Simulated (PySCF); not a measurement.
# Geometry relaxation, with input and output: C6H11F3Si (part 1 of 2)

- system: C6H11F3Si, SMILES CC(C)(C)[SiH2]C(F)=C(F)F
- method: PBE0-D3(BJ)/def2-SVP geometry optimisation, gas phase (PySCF 2.14.0)

It belongs to a series of runs on one base structure; here: H on Si replaced by CF=CF2.

Figures and captions count atoms from 1; PySCF's output counts them from 0.

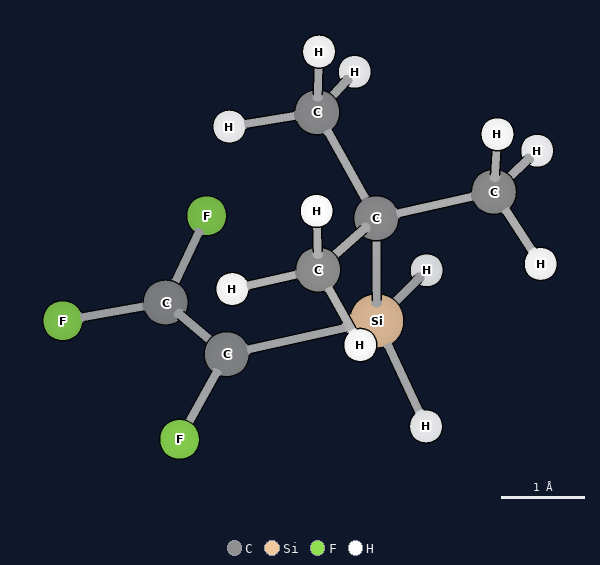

**Figure 1.** The structure as given in the input (ball-and-stick view, seen at a tilt).

**Input file**
```
{"job": {"xc": "PBE0", "basis": "def2-SVP", "d3": "d3bj", "grid": 1, "shake": 0.01, "kind": "geom"}, "charge": 0, "multiplicity": 1}
C     -0.733690     0.725270     1.273080
C     -0.807430    -0.250350     0.104430
C     -1.291550     0.479590    -1.165770
C     -1.769120    -1.350660     0.440980
Si     0.925950    -1.032470    -0.188630
C      2.141830     0.374560    -0.618020
F      2.248390     0.708190    -1.918800
C      2.912380     1.030820     0.247060
F      2.862240     0.760280     1.574250
F      3.758710     2.002590     0.023010
H     -1.754550     1.161290     1.458450
H     -0.075150     1.578140     1.057070
H     -0.444020     0.280040     2.174480
H     -0.602520     1.285350    -1.420080
H     -1.347390    -0.214640    -1.998440
H     -2.255820     0.934420    -0.986400
H     -1.514820    -1.854490     1.357790
H     -1.863900    -2.081970    -0.349530
H     -2.799720    -0.941510     0.588150
H      1.415990    -1.664380     1.034110
H      0.923020    -1.907800    -1.354760
```

The first line tells a small driver script what to run in PySCF; the rest is the geometry in Å.

Run on 1 CPU thread, shared host.

Run as:
```bash
OMP_NUM_THREADS=1 python <driver script> task.json out
```

**The program's output**
```
step   0  E = -823.07511468  max force = 0.038170
step   1  E = -823.08246863  max force = 0.008109
step   2  E = -823.08249345  max force = 0.010749
step   3  E = -823.08384297  max force = 0.002130
step   4  E = -823.08393593  max force = 0.000982
step   5  E = -823.08402529  max force = 0.002951
step   6  E = -823.08406848  max force = 0.002202
step   7  E = -823.08409931  max force = 0.001632
step   8  E = -823.08413870  max force = 0.001170
step   9  E = -823.08414245  max force = 0.001078
step  10  E = -823.08414254  max force = 0.001570
step  11  E = -823.08416191  max force = 0.001199
step  12  E = -823.08417849  max force = 0.000621
step  13  E = -823.08418709  max force = 0.000439
optimisation converged
```

**Trajectory as extended XYZ (Å, eV, eV/Å), 14 frames, from step=0 to step=13**
```
21
Properties=species:S:1:pos:R:3:forces:R:3 step=0 energy=-22397.01467
C    -0.7337    0.7253    1.2731   -1.3102   1.4038  -1.6257
C    -0.8074   -0.2504    0.1044    0.3525   0.3479  -0.3282
C    -1.2915    0.4796   -1.1658    1.0243  -0.3241   0.7507
C    -1.7691   -1.3507    0.4410   -1.2522   0.3525   0.0268
Si    0.9260   -1.0325   -0.1886   -0.2713   1.5192   0.0371
C     2.1418    0.3746   -0.6180   -0.0116  -0.4039  -0.2504
F     2.2484    0.7082   -1.9188   -0.0595   0.0972  -0.0152
C     2.9124    1.0308    0.2471    0.1472   0.0587   1.9628
F     2.8622    0.7603    1.5742   -0.0008   0.2317  -1.4831
F     3.7587    2.0026    0.0230   -0.2046  -0.2599  -0.2240
H    -1.7546    1.1613    1.4585    0.5252  -0.2296  -0.1546
H    -0.0751    1.5781    1.0571    0.1367   0.0093   0.0415
H    -0.4440    0.2800    2.1745    0.7532  -0.9740   1.7770
H    -0.6025    1.2853   -1.4201    0.2530   0.2575  -0.2527
H    -1.3474   -0.2146   -1.9984   -0.1601  -0.2042  -0.4979
H    -2.2558    0.9344   -0.9864   -0.7540   0.1803   0.0675
H    -1.5148   -1.8545    1.3578    0.2613  -0.5162   0.7279
H    -1.8639   -2.0820   -0.3495    0.0402  -0.5793  -0.5218
H    -2.7997   -0.9415    0.5881    0.3772  -0.0627  -0.0198
H     1.4160   -1.6644    1.0341    0.1480  -0.4004   0.4306
H     0.9230   -1.9078   -1.3548    0.0055  -0.5037  -0.4485
21
Properties=species:S:1:pos:R:3:forces:R:3 step=1 energy=-22397.21478
C    -0.7709    0.7356    1.3015   -0.1425   0.0080   0.2887
C    -0.8222   -0.2479    0.1347    0.0063  -0.1144  -0.0148
C    -1.2600    0.4790   -1.1406    0.1605   0.0605   0.1142
C    -1.8074   -1.3722    0.4534   -0.1796  -0.0138   0.0222
Si    0.9059   -1.0074   -0.1300   -0.0334   0.4170   0.0053
C     2.1339    0.3497   -0.5978    0.0008  -0.2414   0.1384
F     2.1860    0.6427   -1.9154   -0.0564   0.0662  -0.0192
C     2.9601    1.0580    0.1800    0.1555   0.2919  -0.2892
F     3.0791    0.9546    1.4780   -0.1887  -0.2207  -0.0206
F     3.7624    1.9776   -0.2967    0.0507  -0.0026   0.1046
H    -1.7755    1.1675    1.4687    0.0390   0.0009  -0.0191
H    -0.0896    1.5769    1.1085    0.0950   0.0119  -0.0024
H    -0.4734    0.2549    2.2551    0.0187   0.0668  -0.2258
H    -0.5638    1.2925   -1.3977    0.0280  -0.0025  -0.0562
H    -1.3145   -0.2044   -2.0014   -0.0628   0.0134  -0.0344
H    -2.2522    0.9376   -0.9878   -0.0403  -0.0522  -0.0578
H    -1.5575   -1.8958    1.3893    0.0498  -0.0399  -0.0048
H    -1.8722   -2.1162   -0.3550    0.0701  -0.0548  -0.0283
H    -2.8251   -0.9603    0.5785    0.0115   0.0302   0.0270
H     1.3877   -1.6737    1.1102    0.0129  -0.0901   0.0631
H     0.9004   -1.9265   -1.3012    0.0050  -0.1342   0.0093
21
Properties=species:S:1:pos:R:3:forces:R:3 step=2 energy=-22397.21546
C    -0.7561    0.7662    1.2877   -0.0477   0.0173   0.0693
C    -0.8225   -0.2361    0.1338   -0.0357  -0.0214  -0.0105
C    -1.2686    0.4711   -1.1501    0.0584   0.0261   0.0479
C    -1.7961   -1.3671    0.4775   -0.0535   0.0098  -0.0085
Si    0.9028   -0.9851   -0.1429    0.0030   0.1106  -0.0014
C     2.1295    0.3609   -0.6296    0.2721   0.3416  -0.5527
F     2.1753    0.7119   -1.9338   -0.1667  -0.0773  -0.0897
C     2.9553    1.0381    0.1738   -0.3280  -0.3461  -0.1222
F     2.9541    0.7614    1.4514    0.4603   0.3796   0.5008
F     3.8011    1.9759   -0.1745   -0.2410  -0.3180   0.2797
H    -1.7539    1.2052    1.4684    0.0143  -0.0001  -0.0184
H    -0.0677    1.5986    1.0714    0.0186  -0.0147  -0.0005
H    -0.4349    0.2934    2.2311    0.0194   0.0117  -0.0447
H    -0.5761    1.2800   -1.4338    0.0083  -0.0169  -0.0086
H    -1.3341   -0.2256   -2.0003   -0.0257  -0.0038  -0.0139
H    -2.2644    0.9248   -1.0052   -0.0183  -0.0117  -0.0239
H    -1.5207   -1.8812    1.4124    0.0212  -0.0096  -0.0103
H    -1.8535   -2.1222   -0.3234    0.0223  -0.0023   0.0026
H    -2.8159   -0.9645    0.6150    0.0212   0.0082   0.0074
H     1.3956   -1.6497    1.1003   -0.0009  -0.0263  -0.0298
H     0.8822   -1.9340   -1.2951   -0.0014  -0.0567   0.0274
21
Properties=species:S:1:pos:R:3:forces:R:3 step=3 energy=-22397.25218
C    -0.7558    0.7715    1.2848   -0.0094   0.0132  -0.0245
C    -0.8278   -0.2332    0.1320   -0.0455   0.0071  -0.0081
C    -1.2706    0.4723   -1.1539    0.0128   0.0085   0.0119
C    -1.8006   -1.3653    0.4774   -0.0005   0.0130  -0.0140
Si    0.8951   -0.9822   -0.1478    0.0066   0.0071   0.0037
C     2.1270    0.3591   -0.6280    0.0713   0.1041  -0.1095
F     2.1505    0.7283   -1.9285   -0.0319  -0.0181   0.1061
C     2.9564    1.0153    0.1912    0.0138  -0.0378  -0.0091
F     3.0198    0.7791    1.4792    0.0124  -0.0049   0.0292
F     3.7973    1.9483   -0.1681   -0.0442  -0.0378  -0.0101
H    -1.7498    1.2162    1.4687    0.0033   0.0002  -0.0111
H    -0.0610    1.5982    1.0639   -0.0093  -0.0151   0.0021
H    -0.4289    0.2973    2.2231    0.0140  -0.0105   0.0282
H    -0.5750    1.2769   -1.4429   -0.0014  -0.0159   0.0062
H    -1.3406   -0.2267   -2.0023   -0.0085  -0.0077  -0.0030
H    -2.2668    0.9273   -1.0147   -0.0060   0.0048  -0.0062
H    -1.5180   -1.8808    1.4097    0.0040  -0.0003  -0.0088
H    -1.8546   -2.1205   -0.3242   -0.0015   0.0134   0.0102
H    -2.8200   -0.9640    0.6195    0.0147  -0.0017   0.0009
H     1.3871   -1.6569    1.0917    0.0005   0.0039  -0.0267
H     0.8677   -1.9379   -1.2964    0.0049  -0.0255   0.0325
21
Properties=species:S:1:pos:R:3:forces:R:3 step=4 energy=-22397.25471
C    -0.7618    0.7787    1.2813   -0.0016   0.0020  -0.0190
C    -0.8321   -0.2292    0.1316   -0.0131   0.0035  -0.0095
C    -1.2754    0.4706   -1.1567    0.0014   0.0017  -0.0073
C    -1.8022   -1.3617    0.4794    0.0160  -0.0018  -0.0024
Si    0.8931   -0.9766   -0.1475    0.0033   0.0012  -0.0051
C     2.1281    0.3641   -0.6250   -0.0179   0.0073  -0.0297
F     2.1313    0.7570   -1.9165   -0.0173   0.0143   0.0505
C     2.9735    0.9970    0.1949    0.0429  -0.0244   0.0336
F     3.0628    0.7347    1.4770   -0.0172  -0.0095  -0.0230
F     3.8105    1.9330   -0.1619    0.0104   0.0116  -0.0190
H    -1.7562    1.2231    1.4618   -0.0011   0.0027  -0.0005
H    -0.0677    1.6045    1.0573   -0.0011   0.0010   0.0011
H    -0.4336    0.3084    2.2217    0.0013  -0.0050   0.0132
H    -0.5790    1.2724   -1.4496    0.0006  -0.0024  -0.0012
H    -1.3465   -0.2331   -2.0016   -0.0021  -0.0008   0.0028
H    -2.2721    0.9264   -1.0212    0.0020   0.0053   0.0029
H    -1.5162   -1.8760    1.4112   -0.0021  -0.0020  -0.0024
H    -1.8554   -2.1175   -0.3211   -0.0068   0.0050   0.0003
H    -2.8215   -0.9619    0.6231   -0.0011   0.0018   0.0022
H     1.3895   -1.6542    1.0873   -0.0027   0.0061  -0.0012
H     0.8622   -1.9374   -1.2913    0.0063  -0.0177   0.0136
21
Properties=species:S:1:pos:R:3:forces:R:3 step=5 energy=-22397.25714
C    -0.7778    0.8016    1.2680    0.0134  -0.0090  -0.0053
C    -0.8432   -0.2171    0.1282    0.0448   0.0061  -0.0138
C    -1.2855    0.4682   -1.1679   -0.0254  -0.0121  -0.0316
C    -1.8078   -1.3503    0.4835    0.0231  -0.0129   0.0149
Si    0.8854   -0.9630   -0.1450   -0.0022  -0.0294  -0.0212
C     2.1276    0.3766   -0.6098   -0.1072  -0.1023   0.1517
F     2.0730    0.8507   -1.8682    0.0170   0.0427  -0.1023
C     3.0255    0.9361    0.2070    0.0476  -0.0224   0.0577
F     3.1747    0.5938    1.4650   -0.0425  -0.0149  -0.0701
F     3.8630    1.8757   -0.1356    0.0689   0.0692  -0.0209
H    -1.7734    1.2465    1.4393   -0.0055   0.0032   0.0150
H    -0.0843    1.6255    1.0368    0.0051   0.0160   0.0007
H    -0.4495    0.3417    2.2146   -0.0183   0.0062  -0.0109
H    -0.5863    1.2621   -1.4730    0.0024   0.0134  -0.0022
H    -1.3608   -0.2477   -2.0026    0.0083   0.0101   0.0083
H    -2.2816    0.9281   -1.0400    0.0124   0.0072   0.0153
H    -1.5154   -1.8617    1.4148   -0.0087   0.0023   0.0068
H    -1.8612   -2.1086   -0.3140   -0.0115  -0.0032  -0.0136
H    -2.8270   -0.9529    0.6304   -0.0196   0.0041   0.0024
H     1.3885   -1.6476    1.0815   -0.0119   0.0179   0.0372
H     0.8474   -1.9355   -1.2789    0.0100   0.0078  -0.0182
21
Properties=species:S:1:pos:R:3:forces:R:3 step=6 energy=-22397.25831
C    -0.7821    0.8098    1.2634    0.0110  -0.0071   0.0037
C    -0.8463   -0.2107    0.1250    0.0395   0.0077  -0.0167
C    -1.2864    0.4739   -1.1724   -0.0203  -0.0077  -0.0171
C    -1.8132   -1.3419    0.4811    0.0089  -0.0111   0.0109
Si    0.8807   -0.9627   -0.1414   -0.0045  -0.0274  -0.0133
C     2.1301    0.3706   -0.6022   -0.0639  -0.0758   0.1133
F     2.0725    0.8555   -1.8573    0.0083   0.0374  -0.0729
C     3.0433    0.9105    0.2115    0.0237  -0.0177   0.0203
F     3.1992    0.5496    1.4629   -0.0240   0.0015  -0.0411
F     3.8879    1.8459   -0.1278    0.0449   0.0318  -0.0062
H    -1.7777    1.2560    1.4323   -0.0028   0.0012   0.0092
H    -0.0874    1.6332    1.0336    0.0059   0.0105  -0.0010
H    -0.4578    0.3507    2.2118   -0.0126   0.0062  -0.0124
H    -0.5852    1.2659   -1.4781    0.0038   0.0106  -0.0020
H    -1.3637   -0.2427   -2.0062    0.0069   0.0074   0.0046
H    -2.2808    0.9371   -1.0435    0.0096   0.0049   0.0083
H    -1.5223   -1.8532    1.4130   -0.0066   0.0023   0.0048
H    -1.8685   -2.1004   -0.3161   -0.0079  -0.0023  -0.0096
H    -2.8319   -0.9427    0.6277   -0.0125   0.0048   0.0011
H     1.3762   -1.6440    1.0901   -0.0127   0.0142   0.0305
H     0.8451   -1.9381   -1.2732    0.0052   0.0087  -0.0145
21
Properties=species:S:1:pos:R:3:forces:R:3 step=7 energy=-22397.25915
C    -0.7941    0.8525    1.2409   -0.0013   0.0040   0.0323
C    -0.8609   -0.1742    0.1083   -0.0095   0.0030  -0.0223
C    -1.2787    0.5120   -1.1965    0.0107   0.0152   0.0372
C    -1.8514   -1.2866    0.4636   -0.0408   0.0049  -0.0084
Si    0.8495   -0.9708   -0.1182   -0.0036  -0.0096   0.0237
C     2.1436    0.3225   -0.5574    0.0642   0.0334  -0.0523
F     2.0716    0.8667   -1.7914   -0.0049  -0.0155   0.0245
C     3.1276    0.7630    0.2351   -0.0413   0.0512  -0.0839
F     3.3043    0.3331    1.4587    0.0598   0.0057   0.0730
F     4.0175    1.6612   -0.0983   -0.0620  -0.0724   0.0319
H    -1.7852    1.3146    1.3961    0.0072  -0.0013  -0.0115
H    -0.0836    1.6650    1.0191    0.0037  -0.0114  -0.0047
H    -0.4948    0.3930    2.1970    0.0134   0.0021  -0.0073
H    -0.5589    1.2878   -1.5011    0.0042  -0.0058  -0.0010
H    -1.3688   -0.2060   -2.0267    0.0011  -0.0049  -0.0100
H    -2.2611    0.9998   -1.0682   -0.0049  -0.0063  -0.0179
H    -1.5758   -1.8015    1.3983    0.0009   0.0018  -0.0032
H    -1.9206   -2.0448   -0.3336    0.0068   0.0026   0.0085
H    -2.8640   -0.8684    0.6059    0.0124   0.0060  -0.0039
H     1.2952   -1.6368    1.1415   -0.0064  -0.0072  -0.0074
H     0.8199   -1.9599   -1.2389   -0.0096   0.0047   0.0030
```

The PBE0-D3(BJ)/def2-SVP geometry optimisation behind this (21 atoms in its input) took 5.7 min of wall time on one thread of Arm Neoverse V2, with a peak memory of 0.92 GiB. The machine was shared with other jobs, which can slow a run.
